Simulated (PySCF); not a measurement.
**C$_{2}$HF$_{3}$: saddle-point search (part 2 of 4)**

The same run, continued: C$_{2}$HF$_{3}$, SMILES FC=C(F)F; HF/MINAO, RHF, dispersion D3(0) (PySCF 2.14.0). 

Geometry of the input (Å):
```
F  0.0296  -0.2501  1.7545
C  -0.3533  0.1816  0.5536
C  0.3427  -0.1213  -0.5266
F  0.5778  -1.3341  -0.9553
F  0.8855  0.7870  -1.3031
H  -1.2502  0.7818  0.5227
```

Figures and captions count atoms from 1; PySCF's output counts them from 0.

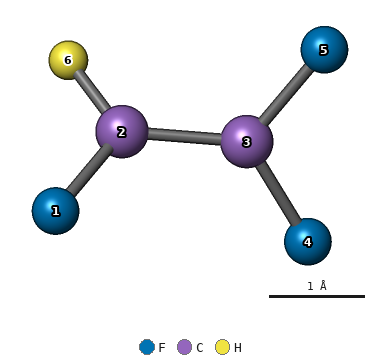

*The structure as given in the input (ball-and-stick view, seen at a tilt; atoms are numbered from 1 in the order of the input).*

Log, continued:
```
Geometry optimization cycle 11
Cartesian coordinates (Angstrom)
 Atom        New coordinates             dX        dY        dZ
   F  -0.333507   0.087829   1.803260   -0.061978  0.076015 -0.014087
   C  -0.458323   0.589076   0.441618   -0.012535  0.065798 -0.024586
   C   0.264942  -0.046151  -0.598563   -0.027173  0.011916 -0.000107
   F   0.535172  -1.463296  -0.700667   -0.035455  0.002208  0.066751
   F   0.808505   0.670987  -1.731877   -0.039226 -0.042904 -0.045125
   H  -1.243089   1.467371   0.241516    0.029780  0.102808 -0.055121
converged SCF energy = -374.283144077548
--------------- DFRHF_Scanner gradients ---------------
         x                y                z
0 F     0.0146895971     0.0118268006     0.0037149343
1 C    -0.0045549427     0.0015847799    -0.0025333336
2 C     0.0028895150     0.0000112033     0.0017272798
3 F    -0.0153219040    -0.0029849274    -0.0097662462
4 F     0.0153813737     0.0025863991     0.0083136649
5 H    -0.0130836391    -0.0130242556    -0.0014562991
----------------------------------------------
cycle 11: E = -374.283144078  dE = -0.00549042  norm(grad) = 0.0374813
Step   10 : Displace = 3.071e-02/4.013e-02 (rms/max) Trust = 3.000e-02 (=) Grad = 1.530e-02/1.922e-02 (rms/max) E (change) = -374.2831440775 (-5.490e-03) Quality = 0.996
Hessian Eigenvalues:  -2.346e-04  3.269e-03  4.365e-03  5.013e-03  6.191e-03  9.814e-03  1.541e-02
 2.959e-02  4.158e-02  1.211e-01  2.447e-01  4.877e-01    .....    7.745e-01  8.708e-01  9.153e-01

Geometry optimization cycle 12
Cartesian coordinates (Angstrom)
 Atom        New coordinates             dX        dY        dZ
   F  -0.405299   0.142305   1.782624   -0.071791  0.054476 -0.020637
   C  -0.472857   0.642011   0.416618   -0.014534  0.052935 -0.025000
   C   0.246050  -0.028933  -0.600514   -0.018892  0.017218 -0.001950
   F   0.516956  -1.448864  -0.650243   -0.018216  0.014433  0.050424
   F   0.780769   0.648514  -1.762483   -0.027736 -0.022473 -0.030606
   H  -1.215360   1.551436   0.189187    0.027729  0.084065 -0.052329
converged SCF energy = -374.288038659494
--------------- DFRHF_Scanner gradients ---------------
         x                y                z
0 F     0.0135217471     0.0098222582     0.0039912386
1 C    -0.0030225100     0.0016428678    -0.0030411673
2 C     0.0025032835     0.0002687485     0.0026235492
3 F    -0.0139876532    -0.0034953176    -0.0088608875
4 F     0.0140181145     0.0027725371     0.0069162308
5 H    -0.0130329820    -0.0110110941    -0.0016289638
----------------------------------------------
cycle 12: E = -374.288038659  dE = -0.00489458  norm(grad) = 0.034084
Step   11 : Displace = 3.008e-02/3.870e-02 (rms/max) Trust = 3.000e-02 (=) Grad = 1.391e-02/1.718e-02 (rms/max) E (change) = -374.2880386595 (-4.895e-03) Quality = 0.998
Hessian Eigenvalues:  -4.673e-04  3.336e-03  4.470e-03  5.018e-03  6.252e-03  9.911e-03  1.629e-02
 2.829e-02  4.131e-02  1.211e-01  2.447e-01  4.877e-01    .....    7.745e-01  8.708e-01  9.152e-01

Geometry optimization cycle 13
Cartesian coordinates (Angstrom)
 Atom        New coordinates             dX        dY        dZ
   F  -0.483197   0.191752   1.755429   -0.077899  0.049448 -0.027195
   C  -0.490106   0.692466   0.388893   -0.017248  0.050455 -0.027726
   C   0.230231  -0.007490  -0.604758   -0.015818  0.021443 -0.004245
   F   0.502888  -1.427378  -0.607166   -0.014068  0.021485  0.043077
   F   0.764930   0.635267  -1.785805   -0.015839 -0.013247 -0.023323
   H  -1.191936   1.627484   0.136212    0.023423  0.076048 -0.052975
converged SCF energy = -374.292076897092
--------------- DFRHF_Scanner gradients ---------------
         x                y                z
0 F     0.0122866558     0.0082349749     0.0038662365
1 C    -0.0018788918     0.0018994304    -0.0030056662
2 C     0.0023547551     0.0002048340     0.0027700695
3 F    -0.0127912191    -0.0033661656    -0.0080292292
4 F     0.0125691935     0.0026136995     0.0061649781
5 H    -0.0125404935    -0.0095867731    -0.0017663888
----------------------------------------------
cycle 13: E = -374.292076897  dE = -0.00403824  norm(grad) = 0.0309465
Step   12 : Displace = 2.735e-02/3.547e-02 (rms/max) Trust = 3.000e-02 (=) Grad = 1.263e-02/1.588e-02 (rms/max) E (change) = -374.2920768971 (-4.038e-03) Quality = 1.000
Hessian Eigenvalues:  -5.896e-04  3.353e-03  4.456e-03  5.020e-03  6.271e-03  9.945e-03  1.659e-02
 2.807e-02  4.138e-02  1.211e-01  2.447e-01  4.877e-01    .....    7.745e-01  8.708e-01  9.152e-01

Geometry optimization cycle 14
Cartesian coordinates (Angstrom)
 Atom        New coordinates             dX        dY        dZ
   F  -0.573233   0.243405   1.722122   -0.090036  0.051653 -0.033307
   C  -0.509953   0.743833   0.357933   -0.019847  0.051367 -0.030959
   C   0.214987   0.017076  -0.610292   -0.015244  0.024566 -0.005533
   F   0.491704  -1.400522  -0.565641   -0.011184  0.026856  0.041525
   F   0.751203   0.626692  -1.807419   -0.013728 -0.008575 -0.021613
   H  -1.163940   1.705386   0.078374    0.027996  0.077903 -0.057837
converged SCF energy = -374.29606088914
--------------- DFRHF_Scanner gradients ---------------
         x                y                z
0 F     0.0107702532     0.0067741373     0.0036504263
1 C    -0.0008233498     0.0019889050    -0.0026199920
2 C     0.0022914125     0.0001024924     0.0024981215
3 F    -0.0114558725    -0.0030079527    -0.0071169015
4 F     0.0109158223     0.0023599581     0.0055265151
5 H    -0.0116982657    -0.0082175401    -0.0019381695
----------------------------------------------
cycle 14: E = -374.296060889  dE = -0.00398399  norm(grad) = 0.0274326
Step   13 : Displace = 3.002e-02/3.804e-02 (rms/max) Trust = 3.000e-02 (=) Grad = 1.120e-02/1.443e-02 (rms/max) E (change) = -374.2960608891 (-3.984e-03) Quality = 0.999
Hessian Eigenvalues:  -6.997e-04  3.354e-03  4.624e-03  5.025e-03  6.277e-03  9.959e-03  1.669e-02
 2.825e-02  4.130e-02  1.211e-01  2.447e-01  4.877e-01    .....    7.745e-01  8.708e-01  9.153e-01

Geometry optimization cycle 15
Cartesian coordinates (Angstrom)
 Atom        New coordinates             dX        dY        dZ
   F  -0.670066   0.298624   1.680416   -0.096833  0.055218 -0.041707
   C  -0.532080   0.799717   0.322815   -0.022128  0.055884 -0.035119
   C   0.198322   0.045341  -0.617688   -0.016665  0.028265 -0.007396
   F   0.478003  -1.368499  -0.522119   -0.013701  0.032023  0.043522
   F   0.743299   0.619055  -1.827917   -0.007904 -0.007638 -0.020498
   H  -1.136857   1.785248   0.018218    0.027083  0.079861 -0.060157
converged SCF energy = -374.299553893401
--------------- DFRHF_Scanner gradients ---------------
         x                y                z
0 F     0.0092190877     0.0053003484     0.0032911428
1 C     0.0002001454     0.0023931173    -0.0021430398
2 C     0.0019937110    -0.0001013149     0.0021241720
3 F    -0.0100267463    -0.0026519860    -0.0061535332
4 F     0.0093170500     0.0020643025     0.0048909047
5 H    -0.0107032477    -0.0070044673    -0.0020096465
----------------------------------------------
cycle 15: E = -374.299553893  dE = -0.003493  norm(grad) = 0.0238927
Step   14 : Displace = 3.006e-02/3.874e-02 (rms/max) Trust = 3.000e-02 (=) Grad = 9.754e-03/1.295e-02 (rms/max) E (change) = -374.2995538934 (-3.493e-03) Quality = 0.999
Hessian Eigenvalues:  -8.120e-04  3.355e-03  4.516e-03  5.023e-03  6.278e-03  9.961e-03  1.670e-02
 2.856e-02  4.147e-02  1.211e-01  2.447e-01  4.877e-01    .....    7.745e-01  8.708e-01  9.154e-01

Geometry optimization cycle 16
Cartesian coordinates (Angstrom)
 Atom        New coordinates             dX        dY        dZ
   F  -0.760106   0.350349   1.643770   -0.090040  0.051725 -0.036646
   C  -0.552110   0.844001   0.293280   -0.020030  0.044285 -0.029534
   C   0.183937   0.068499  -0.623232   -0.014385  0.023157 -0.005544
   F   0.469877  -1.340309  -0.488252   -0.008126  0.028190  0.033867
   F   0.729477   0.615317  -1.845243   -0.013821 -0.003738 -0.017326
   H  -1.102253   1.853512  -0.034728    0.034604  0.068264 -0.052946
converged SCF energy = -374.302560464206
--------------- DFRHF_Scanner gradients ---------------
         x                y                z
0 F     0.0075437309     0.0043008275     0.0030720178
1 C     0.0009805087     0.0018481780    -0.0015560071
2 C     0.0018283327     0.0000501767     0.0016417960
3 F    -0.0086067641    -0.0022882468    -0.0052321007
4 F     0.0077318606     0.0018379510     0.0042210246
5 H    -0.0094776688    -0.0057488863    -0.0021467306
----------------------------------------------
cycle 16: E = -374.302560464  dE = -0.00300657  norm(grad) = 0.0203182
Step   15 : Displace = 3.006e-02/3.908e-02 (rms/max) Trust = 3.000e-02 (=) Grad = 8.295e-03/1.129e-02 (rms/max) E (change) = -374.3025604642 (-3.007e-03) Quality = 0.998
Hessian Eigenvalues:  -1.243e-03  3.359e-03  5.011e-03  5.715e-03  6.282e-03  9.965e-03  1.671e-02
 2.882e-02  4.101e-02  1.211e-01  2.447e-01  4.879e-01    .....    7.746e-01  8.709e-01  9.154e-01

Geometry optimization cycle 17
Cartesian coordinates (Angstrom)
 Atom        New coordinates             dX        dY        dZ
   F  -0.858311   0.405506   1.589419   -0.098204  0.055157 -0.054351
   C  -0.574488   0.903866   0.254879   -0.022378  0.059865 -0.038401
   C   0.164168   0.099597  -0.632834   -0.019769  0.031099 -0.009602
   F   0.452642  -1.301743  -0.439756   -0.017235  0.038566  0.048496
   F   0.726432   0.605011  -1.864753   -0.003045 -0.010306 -0.019509
   H  -1.076278   1.932504  -0.089732    0.025975  0.078992 -0.055004
converged SCF energy = -374.305069481651
--------------- DFRHF_Scanner gradients ---------------
         x                y                z
0 F     0.0060095556     0.0026798114     0.0023161063
1 C     0.0021398438     0.0028673922    -0.0010586620
2 C     0.0008056262    -0.0003054892     0.0013307346
3 F    -0.0069686643    -0.0020265917    -0.0040485682
4 F     0.0063434544     0.0015075259     0.0034040409
5 H    -0.0083298157    -0.0047226485    -0.0019436515
----------------------------------------------
cycle 17: E = -374.305069482  dE = -0.00250902  norm(grad) = 0.0168441
Step   16 : Displace = 3.123e-02/4.131e-02 (rms/max) Trust = 3.000e-02 (=) Grad = 6.877e-03/9.771e-03 (rms/max) E (change) = -374.3050694817 (-2.509e-03) Quality = 0.992
Hessian Eigenvalues:  -1.989e-03  3.361e-03  5.014e-03  6.241e-03  6.331e-03  9.964e-03  1.671e-02
 2.942e-02  4.189e-02  1.211e-01  2.448e-01  4.885e-01    .....    7.746e-01  8.709e-01  9.156e-01

Geometry optimization cycle 18
Cartesian coordinates (Angstrom)
 Atom        New coordinates             dX        dY        dZ
   F  -0.818469   0.303147   1.610293    0.039842 -0.102359  0.020874
   C  -0.542443   0.849944   0.294026    0.032045 -0.053922  0.039146
   C   0.176052   0.071015  -0.628224    0.011884 -0.028582  0.004610
   F   0.523150  -1.317358  -0.438285    0.070508 -0.015615  0.001472
   F   0.673563   0.595110  -1.879763   -0.052869 -0.009901 -0.015011
   H  -1.045317   1.890951  -0.010043    0.030961 -0.041553  0.079689
converged SCF energy = -374.307006182608
--------------- DFRHF_Scanner gradients ---------------
         x                y                z
0 F     0.0043838065     0.0016723398     0.0010846469
1 C     0.0045065528     0.0018777723    -0.0012699044
2 C    -0.0011906332     0.0005040026     0.0015973842
3 F    -0.0055298239    -0.0017491313    -0.0023311306
4 F     0.0050608760     0.0014558951     0.0024509848
5 H    -0.0072307783    -0.0037608785    -0.0015319808
----------------------------------------------
cycle 18: E = -374.307006183  dE = -0.0019367  norm(grad) = 0.0139445
Step   17 : Displace = 3.050e-02/3.955e-02 (rms/max) Trust = 3.000e-02 (=) Grad = 5.693e-03/8.293e-03 (rms/max) E (change) = -374.3070061826 (-1.937e-03) Quality = 0.977
Hessian Eigenvalues:  -1.847e-04  3.360e-03  4.998e-03  5.133e-03  6.279e-03  9.961e-03  1.671e-02
 3.065e-02  4.260e-02  1.211e-01  2.448e-01  4.890e-01    .....    7.747e-01  8.710e-01  9.173e-01

Geometry optimization cycle 19
Cartesian coordinates (Angstrom)
 Atom        New coordinates             dX        dY        dZ
   F  -0.786157   0.232441   1.645878    0.032311 -0.070706  0.035585
   C  -0.518602   0.790855   0.333332    0.023841 -0.059089  0.039306
   C   0.188414   0.039186  -0.619752    0.012362 -0.031829  0.008472
   F   0.588667  -1.338765  -0.462895    0.065517 -0.021407 -0.024610
   F   0.614466   0.594407  -1.884451   -0.059097 -0.000703 -0.004688
   H  -1.000887   1.847967   0.051629    0.044430 -0.042984  0.061672
converged SCF energy = -374.308386941494
--------------- DFRHF_Scanner gradients ---------------
         x                y                z
0 F     0.0026280345     0.0018425388     0.0014484800
1 C     0.0042172486     0.0003282623    -0.0004141812
2 C    -0.0008111403     0.0007825621     0.0003962199
3 F    -0.0041358837    -0.0015154043    -0.0017746279
4 F     0.0038265746     0.0012819486     0.0017828105
5 H    -0.0057248338    -0.0027199075    -0.0014387013
----------------------------------------------
cycle 19: E = -374.308386941  dE = -0.00138076  norm(grad) = 0.0107772
Step   18 : Displace = 2.891e-02/3.892e-02 (rms/max) Trust = 3.000e-02 (=) Grad = 4.400e-03/6.499e-03 (rms/max) E (change) = -374.3083869415 (-1.381e-03) Quality = 0.962
Hessian Eigenvalues:  -5.361e-03  3.363e-03  5.016e-03  6.278e-03  9.953e-03  1.595e-02  1.671e-02
 3.003e-02  4.146e-02  1.212e-01  2.450e-01  4.907e-01    .....    7.749e-01  8.714e-01  9.173e-01

Geometry optimization cycle 20
Cartesian coordinates (Angstrom)
 Atom        New coordinates             dX        dY        dZ
   F  -0.769180   0.164421   1.651570    0.016978 -0.068019  0.005693
   C  -0.501633   0.760618   0.355752    0.016970 -0.030237  0.022420
   C   0.193460   0.022099  -0.616573    0.005047 -0.017087  0.003178
   F   0.640403  -1.341204  -0.458603    0.051736 -0.002439  0.004292
   F   0.573487   0.580852  -1.894217   -0.040979 -0.013555 -0.009766
   H  -0.972591   1.829812   0.103836    0.028296 -0.018155  0.052207
converged SCF energy = -374.309355514262
--------------- DFRHF_Scanner gradients ---------------
         x                y                z
0 F     0.0014703882     0.0005503614     0.0004839713
1 C     0.0041833168     0.0018579581     0.0003176060
2 C    -0.0015188191    -0.0002166943    -0.0000135976
3 F    -0.0025176128    -0.0010201066    -0.0008583221
4 F     0.0026755581     0.0008902912     0.0010650110
5 H    -0.0042928311    -0.0020618098    -0.0009946686
----------------------------------------------
cycle 20: E = -374.309355514  dE = -0.000968573  norm(grad) = 0.0081839
Step   19 : Displace = 2.776e-02/3.494e-02 (rms/max) Trust = 3.000e-02 (=) Grad = 3.341e-03/4.865e-03 (rms/max) E (change) = -374.3093555143 (-9.686e-04) Quality = 0.971
Hessian Eigenvalues:  -6.959e-04  3.363e-03  5.016e-03  6.278e-03  9.951e-03  1.181e-02  1.671e-02
 3.129e-02  4.398e-02  1.212e-01  2.451e-01  4.913e-01    .....    7.749e-01  8.714e-01  9.177e-01

Geometry optimization cycle 21
Cartesian coordinates (Angstrom)
 Atom        New coordinates             dX        dY        dZ
   F  -0.693213   0.051021   1.706082    0.075966 -0.113400  0.054512
   C  -0.467219   0.668144   0.412900    0.034413 -0.092474  0.057147
   C   0.213780  -0.026757  -0.601205    0.020320 -0.048856  0.015368
   F   0.728614  -1.370858  -0.500340    0.088211 -0.029654 -0.041737
   F   0.493668   0.572142  -1.886675   -0.079819 -0.008710  0.007542
   H  -0.917369   1.754630   0.200872    0.055222 -0.075182  0.097037
converged SCF energy = -374.310035261183
--------------- DFRHF_Scanner gradients ---------------
         x                y                z
0 F     0.0002130338     0.0007226076     0.0007636333
1 C     0.0021956268     0.0005146683     0.0009452114
2 C    -0.0005991897    -0.0002714705    -0.0009149327
3 F    -0.0010493905    -0.0003884117    -0.0007129601
4 F     0.0012617424     0.0004675655     0.0006944790
5 H    -0.0020218229    -0.0010449592    -0.0007754309
----------------------------------------------
cycle 21: E = -374.310035261  dE = -0.000679747  norm(grad) = 0.00427012
Step   20 : Displace = 3.136e-02/4.405e-02 (rms/max) Trust = 3.000e-02 (=) Grad = 1.743e-03/2.445e-03 (rms/max) E (change) = -374.3100352612 (-6.797e-04) Quality = 0.907
Hessian Eigenvalues:  -5.217e-03  3.363e-03  5.016e-03  6.278e-03  9.954e-03  1.671e-02  1.960e-02
 3.069e-02  4.359e-02  1.213e-01  2.452e-01  4.924e-01    .....    7.751e-01  8.714e-01  9.180e-01

Geometry optimization cycle 22
Cartesian coordinates (Angstrom)
 Atom        New coordinates             dX        dY        dZ
   F  -0.677853  -0.001083   1.712777    0.015361 -0.052105  0.006695
   C  -0.460196   0.636751   0.428697    0.007024 -0.031393  0.015798
   C   0.219032  -0.041595  -0.596899    0.005251 -0.014838  0.004306
   F   0.771976  -1.370591  -0.500517    0.043362  0.000267 -0.000177
   F   0.454836   0.559197  -1.890211   -0.038832 -0.012945 -0.003536
   H  -0.882509   1.738827   0.242790    0.034860 -0.015802  0.041917
converged SCF energy = -374.310241893302
--------------- DFRHF_Scanner gradients ---------------
         x                y                z
0 F    -0.0004386640     0.0001732294     0.0001154324
1 C     0.0011039885    -0.0001638916     0.0006998932
2 C    -0.0008585197    -0.0001370101    -0.0006676273
3 F     0.0001575231     0.0003290028    -0.0000179575
4 F     0.0001293830     0.0000546016     0.0002499271
5 H    -0.0000937111    -0.0002559321    -0.0003796678
----------------------------------------------
cycle 22: E = -374.310241893  dE = -0.000206632  norm(grad) = 0.00189916
Step   21 : Displace = 2.490e-02/3.561e-02 (rms/max) Trust = 3.000e-02 (=) Grad = 7.753e-04/1.317e-03 (rms/max) E (change) = -374.3102418933 (-2.066e-04) Quality = 0.960
Hessian Eigenvalues:  -5.442e-03  3.364e-03  5.016e-03  6.278e-03  9.953e-03  1.671e-02  1.800e-02
 3.278e-02  4.355e-02  1.211e-01  2.451e-01  4.916e-01    .....    7.749e-01  8.714e-01  9.180e-01
```

Cost: the PySCF run behind this (6 atoms in its input) needed 20 s (wall time) on one thread of Arm Neoverse V1. The host was shared with other jobs, which can slow a run.
